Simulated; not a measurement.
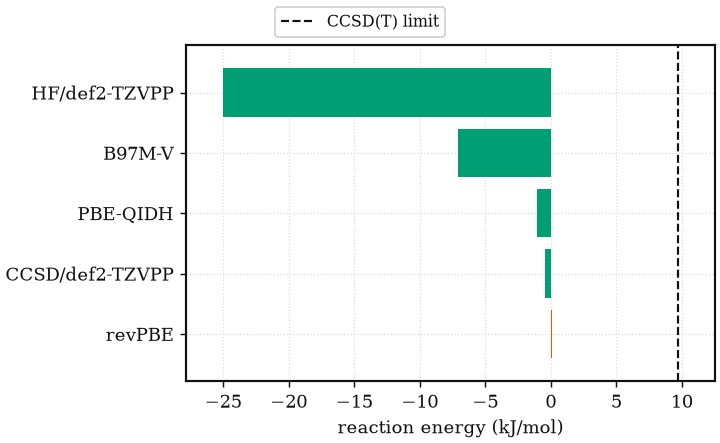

Electronic reaction energy of CH₃BClFO (OC(F)BCl) + HF (F) → CH₂F₂O (OC(F)F) + BH₂Cl (BCl) (SMILES in brackets) at several levels (functionals in def2-TZVPP unless a basis is named), isolated molecules at PBE0-D4 triple-zeta geometries, minima by their frequencies, no zero-point or thermal terms. The line is frozen-core CCSD(T) at the basis limit (MP2 extrapolated from triple and quadruple zeta, plus CCSD(T) less MP2 in a smaller set). PBE-QIDH holds a correlation term that converges slowly with the basis, so part of the distance to the limit is basis error. No dispersion term is added to PBE-QIDH and revPBE. The distance of CCSD/def2-TZVPP to the limit includes basis error. The limit lies 8.1 kJ/mol from CCSD(T)/def2-TZVPP, so the line itself is uncertain by a part of that.

### What range do the values span, the line included?

From −25.0 kJ/mol (HF/def2-TZVPP) to 9.7 kJ/mol (CCSD(T) limit).

### Give the values.

| level | kJ/mol | less CCSD(T) limit |
| --- | --- | --- |
| HF/def2-TZVPP | −25.0 | −34.8 |
| B97M-V | −7.0 | −16.8 |
| PBE-QIDH | −1.1 | −10.8 |
| CCSD/def2-TZVPP | −0.4 | −10.2 |
| revPBE | 0.1 | −9.7 |
| CCSD(T) limit | 9.7 | 0.0 |

Note: one conformer of each flexible molecule.
